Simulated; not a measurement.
**TiO2 monolayer (2H): a soft mode frozen in**

Wanted: the energy along a soft mode of TiO2 monolayer (2H) and the structure at the end.

Method: DFT LDA, scalar-relativistic, plane waves, PAW.

## Step 1: The structure

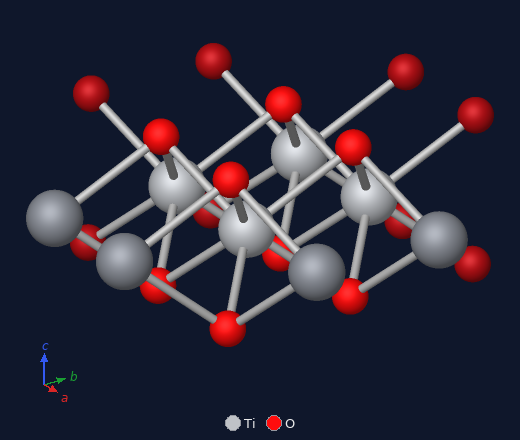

The cell as given, slightly off an axis (titanium light grey, oxygen red). 2×2×1 cells are drawn. Some periodic images of atoms are drawn too.

The cell holds 3 atoms: 1 Ti and 2 O. Cell: a = 2.824 Å, b = 2.824 Å, c = 28.700 Å, α = 90.0°, β = 90.0°, γ = 120.0°. Vacuum lies along c.

## Step 2: Phonons on a q mesh

The cell comes from relaxations at this level that are not shown. Stability and thermal properties need the whole zone. Linear response on a 6×6×1 q mesh gives force constants as far as a supercell of that size would.

input.yaml reads:

```yaml
crystal:
  lattice:
    - [2.8240035933, 0.0, 0.0]
    - [-1.4120017967, 2.4456588521, 0.0]
    - [0.0, 0.0, 28.7]
  atoms:
    - { symbol: Ti, position: [0.3333333333, 0.6666666667, 0.3484320557] }
    - { symbol: O, position: [0.6666666667, 0.3333333333, 0.3871158937] }
    - { symbol: O, position: [0.6666666667, 0.3333333333, 0.3097482178] }
  periodic: [true, true, false]
kpoints:
  mp_grid: { grid: [12, 12, 1] }
hamiltonian:
  xc: lda
scf:
  occupations: { method: fixed }
output:
  eigenvalues: true
phonons:
  method: dfpt
  dielectric: true
  raman: true
  qmesh: [6, 6, 1]
  temperatures: { t_max: 1000, t_step: 50 }
  qpath:
    path:
      - [0.0, 0.0, 0.0]
      - [0.5, 0.0, 0.0]
      - [0.33333333, 0.33333333, 0.0]
      - [0.0, 0.0, 0.0]
    npoints: 10
  isolated: true
```

The run is started by

```sh
dft run input.yaml --threads 8 --pin off --max-ram 14336MiB --backend cpu --events-out ev --progress --plain --runs-dir out
```

Numbers of over 12 decimals in the logs are rounded to 6 here.

The log of the run:

```text
Warning: phonons: the dynamical matrix that this run interpolates holds no multipole term above the dipole-dipole one, and a site of this crystal is no centre of inversion, so its interpolated transverse optical and acoustic branches and sound speeds can stay off near Gamma, and the density of states and the thermodynamics with them. What a run solves at a wave vector of phonons.qpoints, Gamma apart, where the deck admits one, is free of this, and under fd what a larger phonons.supercell samples
Warning: phonons.dielectric: true without phonons.rigid_motions: the static dielectric tensor ε⁰ will be withheld (ε∞, Z* and the rows of modes are given); for a crystal or a slab, whose only rigid motions are the translations, set phonons.rigid_motions: translations
Warning: crystal.symmetry: narrowed to the stabiliser of the run's FFT grids — unitary ops 12 → 6. A phonons.method: dfpt run fills in the rows of the dynamical matrix that it does not solve by its symmetry operations, which is exact only for operations that map its FFT grids onto themselves: filled in by any other, the frequencies could depend on the order in which like atoms are typed, or, by more than the grids' own error, on where the crystal sits among the grids' points. Excluded: 6 operations. The run can therefore solve more perturbations, solve them on more k-points, or both, and cost more. [rest of the remark cut]
Engine: dft, x86_64-unknown-linux-gnu
Pseudopotentials: kind: paw
Pseudopotential: Ti, paw, valence charge 12, recommended cutoff 420 eV (normal), Ti.paw
Pseudopotential: O, paw, valence charge 6, recommended cutoff 420 eV (normal), O.paw
Functional definition: SPW92
  exchange = slater_x
  correlation = pw_c
Crystal: 3 atoms, lattice volume = 198.218 Å³
Basis set: ecut = 420 eV, 3899 PW (Γ), exchange–correlation on 40×40×384 points (8 copies of the dense FFT grid, shifted against one another)
Bands: 16, of which v1, the nominal top of the filled ones, is band 12 counted from 1 (11 counted from 0)
Symmetry: 12 space group operations
k-points: 43 of 144 (irreducible under 2 space group operations, time reversal used)
Non-local potential: Ti, projectors of the file, l = 0: 3, l = 1: 2, l = 2: 3, l = 3: 1
Non-local potential: O, projectors of the file, l = 0: 2, l = 1: 2, l = 2: 1
PAW form: soft (Blöchl's): semilocal exchange-correlation on the pseudo side does not see the compensation charge
PAW frozen core: Ti, regenerated for the run's functional, and the local potential with it (the file was generated under x = pbe(κ = 0.804, μ = 0.219515), c = pbe(β = 0.066725))
PAW frozen core: O, regenerated for the run's functional, and the local potential with it (the file was generated under x = pbe(κ = 0.804, μ = 0.219515), c = pbe(β = 0.066725))
PAW one-centre angular grid: Ti, 590 points (default); XC on 64 Gauss nodes
PAW one-centre angular grid: O, 110 points (default); XC on 64 Gauss nodes
Initial density: superposition of atomic densities (neutral atoms: chi_scale 0, normalization atom), corrected by the library's trained network
Initial wavefunctions: pseudopotential atomic-orbital guess
Functional: x = slater, c = lda
SCF iter   1: F=—  HF=-3563.291529 eV  |F-HF|=—  |Δ(HF+E_count)|=         —  Δρ=9.03e-3  dr2=1.05e-1  ethr=1.77e-3  ⟨swp⟩=7.3  Hψ=4547  notcnv=0  defer=76
preconditioner: auto → none  [insulator: Δε(μ)=1.105 eV  Ē_g=9.854 eV  n_scr=16 (ndim 8)  ℏωp=10.5 eV  f_vac=0.820  ε∞_Penn≈2.1]
SCF iter   2: F=—  HF=-3563.295407 eV  |F-HF|=—  |Δ(HF+E_count)|=   3.88e-3  Δρ=9.30e-3  dr2=1.93e-1  ethr=4.39e-4  ⟨swp⟩=3.4  Hψ=1909  notcnv=0  defer=75
SCF iter   3: F=—  HF=-3563.266065 eV  |F-HF|=—  |Δ(HF+E_count)|=   2.93e-2  Δρ=3.27e-3  dr2=1.43e-2  ethr=4.39e-4  ⟨swp⟩=3.1  Hψ=1200  notcnv=0  defer=77
SCF iter   4: F=—  HF=-3563.263685 eV  |F-HF|=—  |Δ(HF+E_count)|=   2.38e-3  Δρ=9.37e-4  dr2=6.13e-4  ethr=5.97e-5  ⟨swp⟩=3.2  Hψ=1340  notcnv=0  defer=85
SCF iter   5: F=—  HF=-3563.263718 eV  |F-HF|=—  |Δ(HF+E_count)|=   3.36e-5  Δρ=1.55e-4  dr2=1.50e-5  ethr=2.55e-6  ⟨swp⟩=3.3  Hψ=1531  notcnv=0  defer=86
SCF iter   6: F=—  HF=-3563.263732 eV  |F-HF|=—  |Δ(HF+E_count)|=   1.41e-5  Δρ=3.55e-5  dr2=1.36e-6  ethr=6.24e-8  ⟨swp⟩=3.4  Hψ=1581  notcnv=0  defer=86
SCF iter   7: F=—  HF=-3563.263809 eV  |F-HF|=—  |Δ(HF+E_count)|=   7.71e-5  Δρ=8.11e-6  dr2=4.90e-8  ethr=5.69e-9  ⟨swp⟩=3.5  Hψ=1571  notcnv=0  defer=79
SCF iter   8: F=—  HF=-3563.263810 eV  |F-HF|=—  |Δ(HF+E_count)|=   6.37e-7  Δρ=1.72e-6  dr2=3.13e-9  ethr=2.04e-10  ⟨swp⟩=3.8  Hψ=1394  notcnv=0  defer=79
SCF iter   9: F=-3563.263810 eV  HF=-3563.263810 eV  |F-HF|=1.18e-11  |Δ(HF+E_count)|=   1.68e-9  Δρ=1.48e-7  dr2=1.94e-11  ethr=1.00e-12  ⟨swp⟩=17.7  Hψ=7788  notcnv=0
SCF 1 converged in 9 iterations: F = -3563.263810 eV  dr2 = 1.94e-11
  greatest PAW one-centre occupation: 0.999 electrons in one spin orbital (limit 2), on the Ti atom at site 0 (counted from 0), in its partial waves of l = 0
DFPT response loops at Γ: preconditioner auto → none (the input reference at scf.mixing.eps_inf says where Resta's filter doesn't serve); β = 0.50; Broyden in place of MSR1
── the response to a field inside a basis, on 12×12×1 k-points: an SCF that follows is theirs, and a resumed run solves both again ──
Bands: 13, of which v1, the nominal top of the filled ones, is band 12 counted from 1 (11 counted from 0)
k-points: 42 of 144 (irreducible under 2 space group operations, time reversal used)
Initial density: handed on by an earlier stage of this run
Initial wavefunctions: pseudopotential atomic-orbital guess (no wavefunctions were taken with the density)
Eigensolver: Dense (42 Hₖ)
SCF iter   1: F=—  HF=-3563.267191 eV  |F-HF|=—  |Δ(HF+E_count)|=         —  Δρ=2.53e-4  dr2=2.59e-5  ethr=1.00e-1
preconditioner: auto → none  [insulator: Δε(μ)=1.175 eV  Ē_g=7.747 eV  n_scr=16 (ndim 8)  ℏωp=10.5 eV  f_vac=0.816  ε∞_Penn≈2.9]
SCF iter   2: F=—  HF=-3563.267186 eV  |F-HF|=—  |Δ(HF+E_count)|=   4.86e-6  Δρ=1.40e-4  dr2=3.37e-5  ethr=1.08e-7
SCF iter   3: F=—  HF=-3563.267188 eV  |F-HF|=—  |Δ(HF+E_count)|=   1.80e-6  Δρ=1.50e-4  dr2=4.26e-5  ethr=1.08e-7
SCF iter   4: F=—  HF=-3563.267181 eV  |F-HF|=—  |Δ(HF+E_count)|=   6.84e-6  Δρ=2.02e-5  dr2=3.10e-7  ethr=1.08e-7
SCF iter   5: F=—  HF=-3563.267181 eV  |F-HF|=—  |Δ(HF+E_count)|=   2.45e-8  Δρ=3.01e-6  dr2=4.91e-9  ethr=1.29e-9
SCF iter   6: F=-3563.267181 eV  HF=-3563.267181 eV  |F-HF|=6.46e-11  |Δ(HF+E_count)|=  7.99e-10  Δρ=3.06e-7  dr2=8.66e-11  ethr=2.05e-11
SCF 1 converged in 6 iterations: F = -3563.267181 eV  dr2 = 8.66e-11
DFPT response loops at Γ: mixed as the last ones told, above
DFPT response loops at Γ: mixed as the last ones told, above
NSCF: frozen V_eff on 19 k-points
NSCF: frozen V_eff on 156 k-points
DFPT response loops at q = (0, 0.166667, 0) (fractional): mixed as the last ones told, above
NSCF: frozen V_eff on 156 k-points
DFPT response loops at q = (0, 0.333333, 0) (fractional): mixed as the last ones told, above
NSCF: frozen V_eff on 86 k-points
DFPT response loops at q = (0, -0.5, 0) (fractional): mixed as the last ones told, above
NSCF: frozen V_eff on 288 k-points
DFPT response loops at q = (0.166667, 0.166667, 0) (fractional): mixed as the last ones told, above
NSCF: frozen V_eff on 288 k-points
DFPT response loops at q = (0.166667, 0.333333, 0) (fractional): mixed as the last ones told, above
NSCF: frozen V_eff on 156 k-points
DFPT response loops at q = (0.333333, 0.333333, 0) (fractional): mixed as the last ones told, above
SCF converged after 9 iterations
Free energy (F): -3563.263810 eV
Harris-Foulkes:  -3563.263810 eV  (|F-HF|=1.18e-11)
Internal energy: -3563.263810 eV  (E = F + TS)
E sigma→0 (E₀):  -3563.263810 eV
Fermi energy:    -8.890099 eV
--- Per-component energies (eV) ---
  E_band       = -617.647512
  E_kinetic    = 622.412466
  E_local      = -47721.069444  (includes V_loc(G=0)·N_el)
  E_nonlocal   = 107.642003
  E_hartree    = 23462.310796
  E_xc         = -242.591834
  E_vxc        = -309.321271  (∫ρ·V_xc dr)
  E_paw        = -1291.014977  (= ΣΔE_a)
  E_vpaw       = -241.937858  (= ΣTr[D̂ρ^β])
  E_aug_tail   = 0.005121  (compensation charges beyond the density's cutoff)
  E_ewald      = 21498.522267
  E_core_change = 0.519793  (= ΣΔE_core)
  E_smearing   = -0.000000  (= −TS)
  E_closure    = -0.000000  (closes the sum)
  Σ components = -3563.263810   (vs F -3563.263810, Δ=0.00e0)
--- Band table (eV; the first three rows and the last of 43) ---
  k-point 0: bands = [... 8 lower, -11.9366, -10.5108, -10.5108, -9.1977, -5.6259, -4.3864, -4.3864, -4.3739]
  k-point 1: bands = [... 8 lower, -11.8408, -10.7106, -10.6260, -9.0866, -5.8655, -4.4439, -4.4082, -4.2902]
  k-point 2: bands = [... 8 lower, -11.5757, -11.1329, -10.9163, -8.9522, -6.4334, -4.4932, -4.4636, -4.1477]
  k-point 42: bands = [... 8 lower, -11.9560, -11.1724, -10.9618, -9.0995, -7.7135, -5.1204, -3.9227, -3.7784]
--- Phonons (Γ-DFPT): 6 representative perturbations + reference, on 43 of 144 k-points (Σ response iterations 32) ---
  ASR residual: 1.845e-4 → 0.000e0 eV/Å²; symmetrization residual: 8.001e-6 eV/Å²
  The last average, over the group as it would stand without the narrowing to the FFT grids, took up to 3.114e-7 eV/Å² of the zone centre's force constants
  ASR residual per site (eV/Å²): 2.74e-5 1.85e-4 1.84e-4
  Γ frequencies (cm⁻¹): -307.32 -307.32 0.00 0.00 0.00 442.84 442.84 638.51 748.15
  ε∞ (high-frequency dielectric tensor):
        1.967670     0.000000     0.000000
       -0.000000     1.967670     0.000000
        0.000000     0.000000     1.117435
  α∞ (the layer's polarisability for a field applied outside it; Å, Gaussian; ε∞ is over the cell's 28.700 Å):
        2.210036     0.000000     0.000000
       -0.000000     2.210036     0.000000
        0.000000     0.000000     0.268206
  ε⁰ (static dielectric tensor): not given — the deck does not say what the cell's rigid motions are, and on a molecule in a box or a wire the rigid rotations would enter the sum over the modes at Γ. For a crystal or a slab, whose only rigid motions are the translations, set phonons.rigid_motions: translations.
  Born effective charges Z* (e; rows j = field, columns β = displacement):
    site 0:
         4.91905    0.00000    0.00000
        -0.00000    4.91905    0.00000
         0.00000    0.00000    0.63725
    site 1:
        -2.45953    0.00000    0.00000
         0.00000   -2.45953    0.00000
        -0.00000    0.00000   -0.31863
    site 2:
        -2.45953   -0.00000   -0.00000
         0.00000   -2.45953   -0.00000
         0.00000   -0.00000   -0.31863
  Z* charge neutrality: 9.554e-4 e pre-enforcement
  solved inside a basis spanned on kpoints, on 12×12×1 k-points: ε∞ is read to err by 4.3e-3, Z* by 1.7e-2 e (field_mesh: kpoints solves on kpoints); Z* is corrected for what the basis lacks
  Raman tensors (in the event stream and the table raman_tensors.tsv): an entry may err by 7.2e-2 Å², one of the second-order susceptibility by 9.1e-2 pm/V (basis, points and sum rule); their sum over the sites missed zero by 8.444e-5 Å² ahead of its enforcement
  optical modes at Γ without the LO–TO term, one row a degenerate level:
      ω (cm⁻¹)  modes    IR ((D/Å)²/amu)  static Raman (Å⁴/amu)  depolarisation
       -307.32      2             0.0000                16.9638           0.750
        442.84      2            58.2173               137.2861           0.750
        638.51      1             0.4885                 0.0000               —
        748.15      1             0.0000               261.2310           0.111
--- Phonons (arbitrary-q DFPT): 7 irreducible q on the 6×6×1 mesh ---
  q = [0.0000, 0.0000, 0.0000] (star 1, of the zone-centre solve; hermiticity 2.78e-7, symmetrization 1.39e-7, taken by the last average 1.08e-8): -307.32 -307.32 -0.00 0.00 0.00 442.84 442.84 638.51 748.15
  q = [0.0000, 0.1667, 0.0000] (star 6, 9 solved perturbations on 78 of 144 k-point pairs; hermiticity 4.90e-7, symmetrization 6.11e-11, taken by the last average 7.04e-8): -248.77 -246.18 68.95 116.86 223.41 426.97 571.81 660.15 745.64
  q = [0.0000, 0.3333, 0.0000] (star 6, 9 solved perturbations on 78 of 144 k-point pairs; hermiticity 3.37e-7, symmetrization 1.13e-9, taken by the last average 3.31e-8): -238.91 82.29 213.07 256.05 395.59 415.25 485.71 632.63 745.41
  q = [0.0000, -0.5000, 0.0000] (star 3, 9 solved perturbations on 43 of 144 k-point pairs; hermiticity 1.31e-5, symmetrization 1.33e-5, taken by the last average 2.00e-7): -267.89 204.45 255.87 329.37 377.50 450.44 538.82 567.49 744.52
  q = [0.1667, 0.1667, 0.0000] (star 6, 6 solved perturbations in 666 linear systems a pass and spin channel, the states on 144 of 144 k-point pairs; hermiticity 1.17e-7, symmetrization 5.76e-11, taken by the last average 2.07e-8): -234.23 -93.09 213.25 227.56 344.25 409.60 505.30 645.15 744.14
  q = [0.1667, 0.3333, 0.0000] (star 12, 9 solved perturbations on 144 of 144 k-point pairs: no pair is spared here; hermiticity 1.77e-7, symmetrization 0.00e0, taken by the last average 6.79e-8): -277.46 205.56 311.83 326.23 391.47 453.92 477.79 589.26 741.06
  q = [0.3333, 0.3333, 0.0000] (star 2, 6 solved perturbations in 327 linear systems a pass and spin channel, the states on 78 of 144 k-point pairs; hermiticity 5.47e-6, symmetrization 2.00e-6, taken by the last average 5.38e-8): -302.34 246.79 353.73 364.99 441.81 462.41 466.19 539.91 736.57
  sum rule: each row above includes the acoustic sum rule's correction from the zone centre's row sums; it moved no ω² by more than (1.77 cm⁻¹)²
  mesh force constants: q→R imaginary residual 1.39e-16; ASR residual 1.845e-4 → 0.000e0 eV/Å²; symmetrization residual 4.263e-14 eV/Å²
  interpolated dispersion: 31 rows × 9 modes
  density of states and harmonic sums: on the 30×30×1 q-mesh, interpolated from the force constants of a 6×6×1 supercell (with the dipole–dipole term)
  largest difference from the sums on the solved wave vectors: F 2.19e-2 eV, S 3.00e-5 and C_V 7.97e-6 eV/K
  zero-point energy: 0.201511 eV/cell   skipped modes (ω ≤ 0): 128, of them read as no rigid motion or as one in doubt: 125 (1.348e0 modes/cell left out, lowest -307.32 cm⁻¹)   left out of the sums: 1.50e-1 of the cell's modes: C_V's classical limit lies that fraction below 3 k_B per atom; for a crystal, a wire or a layer, F and S can be off by more, and a phonons.interpolated_qmesh denser along its periods is the remedy for the sampling
```

Elapsed: 3.6 min, on 8 threads of Intel Xeon 6975P-C (Granite Rapids), shared host; peak memory 2.1 GiB.

The column dr2 measures how far the density is from self-consistency, as an energy; F and HF (Harris–Foulkes) agree once it is small.

Numbers from this step:

```yaml
gap_on_the_k_mesh: 1.177 eV
sum_rule_residual_before_enforcement: 1.85e-4 eV/Å²
miss_of_the_charge_sum_rule: 9.55e-4 e
estimated_error_of_the_dielectric_tensor: 0.004343
estimated_error_of_the_born_charges: 0.01738 e
lowest_frequency_on_the_path: -307.3 cm⁻¹
point_group: -6m2
highest_frequency_on_the_path_or_at_a_solved_wavevector: 748.2 cm⁻¹
area_per_atom: 2.302 Å²
highest_optical_mode_at_the_zone_centre_no_lo_to_term: 748.1 cm⁻¹
lowest_optical_zone_centre_mode: -307.3 cm⁻¹
largest_born_charge_third_of_the_trace: 3.492 e
lowest_mode_on_the_q_mesh_acoustic_modes_at_gamma_apart: -307.3 cm⁻¹
```

Frequencies (cm⁻¹) solved at each irreducible wavevector; negative means imaginary. Frequencies by wavevector, by row:

```
q in reciprocal lattice units  star  mode 1  mode 2  mode 3  mode 4  mode 5  mode 6  mode 7  mode 8  mode 9
                        0 0 0     1  -307.3  -307.3       0       0       0   442.8   442.8   638.5   748.1
                   0 0.1667 0     6  -248.8  -246.2      69   116.9   223.4     427   571.8   660.1   745.6
                   0 0.3333 0     6  -238.9    82.3   213.1   256.1   395.6   415.2   485.7   632.6   745.4
                     0 -0.5 0     3  -267.9   204.4   255.9   329.4   377.5   450.4   538.8   567.5   744.5
              0.1667 0.1667 0     6  -234.2   -93.1   213.2   227.6   344.2   409.6   505.3   645.1   744.1
              0.1667 0.3333 0    12  -277.5   205.6   311.8   326.2   391.5   453.9   477.8   589.3   741.1
              0.3333 0.3333 0     2  -302.3   246.8   353.7     365   441.8   462.4   466.2   539.9   736.6
```

Interpolated from a 6×6×1 q mesh, with the LO-TO term (at Γ the limit along the path; where Γ stands inside the path, tables give the limit on arrival). The phonon branches at the labelled points (cm⁻¹):

```
point  branch 1  branch 2  branch 3  branch 4  branch 5  branch 6  branch 7  branch 8  branch 9
    Γ      -307      -307         0         0         0       443       443       638       748
    M      -268       204       256       329       378       450       539       568       744
    K      -302       247       354       365       442       462       466       540       737
    Γ      -307      -307         0         0         0       443       443       638       748
```

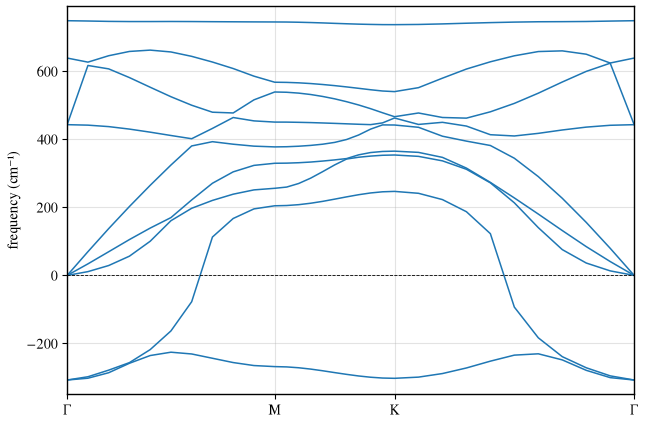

Phonon branches along the path.

Symmetry leaves 7 wavevectors to solve. The lowest mode among them, the acoustic zeros apart, lies at Γ and is imaginary, 307.3i cm⁻¹, so the energy falls along it.

## Step 3: The mode frozen in, largest atomic shift 0 Å

The mode followed lies at Γ with frequency 307.3i cm⁻¹ and is 2-fold degenerate, the softest among the wavevectors solved. At small amplitude the distorted cell has space group no. 8 by a symmetry search on the positions. The undistorted cell that holds it gives the zero of energy on the same k mesh.

input.yaml, the sections that differ from step 2:

```yaml
scf:
  occupations: { method: gaussian, width: 0.02 }
output:
  forces: true
  stress: true
  eigenvalues: true
# crystal, kpoints, hamiltonian: as in step 2
# phonons: removed
```

The log of the run:

```text
[...]
Crystal: 3 atoms, lattice volume = 198.218 Å³
Basis set: ecut = 420 eV, 3899 PW (Γ)
Bands: 16, of which v1, the nominal top of the filled ones, is band 12 counted from 1 (11 counted from 0)
Symmetry: 12 space group operations
[...]
k-points: 19 of 144 (time reversal used)
[...]
--- Band table (eV; the first three rows and the last of 19) ---
  k-point 0: bands = [... 8 lower, -11.9365, -10.5108, -10.5108, -9.1976, -5.6258, -4.3864, -4.3864, -4.3739]
  k-point 1: bands = [... 8 lower, -11.8407, -10.7105, -10.6260, -9.0866, -5.8654, -4.4438, -4.4081, -4.2901]
  k-point 2: bands = [... 8 lower, -11.5757, -11.1329, -10.9162, -8.9521, -6.4334, -4.4931, -4.4635, -4.1476]
  k-point 18: bands = [... 8 lower, -12.1477, -11.9656, -10.6472, -9.3144, -7.5052, -5.7804, -3.5292, -3.5126]
[key lines of the parts left out:]
SCF converged after 7 iterations
Free energy (F): -3563.263842 eV
Fermi energy:    -8.301725 eV
P = ½ c Tr σ = -0.0002 N/m
```

The job ended after 0.75 s (8 threads; peak memory 0.51 GiB; 3.4 s of CPU time).

Numbers from this step:

* energy from the undistorted cell: 0 meV/atom

(Continued in part 2 of 3.)

[Logs are printed without paths, hosts, clocks, repeated set-up lines and the standing remarks that a program may print on its own settings, such as how far it seeks lower states.]

[Hosts, paths, dates, database ids (printed as entryN), source tags and the programs' standing remarks are cut or masked in the printed files.]
